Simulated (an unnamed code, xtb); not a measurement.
Redistribution: C4H5F + C3H6 → C4H6 + C3H5F

Species: C4H5F `FC1=CCC1`, singlet; C3H6 (cyclopropane) `C1CC1`, singlet; C4H6 (cyclobutene) `C1=CCC1`, singlet; C3H5F `FC1CC1`, singlet. The partners trade F for H; both sit on C, so the bond types are kept.

Shapes, held fixed at every level: PBE0-D4/def2-TZVP. Programs: unnamed code, xtb 6.7.1. The zero-point and thermal change to 298 K, harmonic and unscaled (PBE0-D4/def2-TZVP), is -1.7 kJ/mol.

```tsv
level	kind	ΔH(298 K) (kJ/mol)	less CCSD(T)/CBS estimate	core time (sum over the molecules)
GFN0-xTB	semi-empirical	+4.0	-16.6	–
HF/def2-SVP	Hartree–Fock	+15.4	-5.2	–
HF/def2-TZVPP	Hartree–Fock	+17.6	-3.0	–
SPW92/def2-TZVPP	LDA	+28.3	+7.7	13 s
PBE-D4/def2-TZVPP	GGA	+26.7	+6.1	28 s
r2SCAN-D4/def2-TZVPP	meta-GGA	+25.8	+5.2	49 s
CCSD(T)/def2-SVP	coupled cluster or CI	+21.1	+0.5	33 s
CCSD(T)/def2-TZVPP	coupled cluster or CI	+22.3	+1.7	13 min
CCSD(T)/CBS estimate	coupled cluster or CI	+20.6	0.0	17 min
```

The highest level, CCSD(T)/CBS estimate, gives ΔH(298 K) = +20.6 kJ/mol; the levels span +4.0 to +28.3. The column of differences is taken from that level and isn't an error. No measured value is set beside it here. The CBS estimate extrapolates MP2 from def2-TZVPP and def2-QZVPP and adds CCSD(T) − MP2 in the triple-zeta set, cores frozen. Core time is wall time times threads, on shared x86 and Arm servers, and rough.

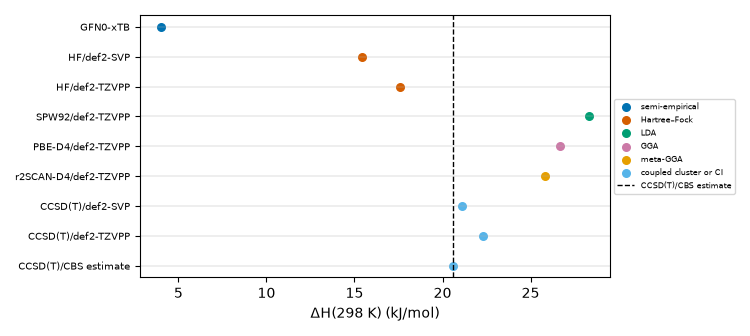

The values of the table, level by level.

Cost: 26 of the runs behind this took 1 to 2 threads of Intel Xeon Platinum 8375C (Ice Lake) or Intel Xeon Platinum 8488C (Sapphire Rapids), where recorded. Some hosts were shared with other jobs. The unnamed code was a development build.
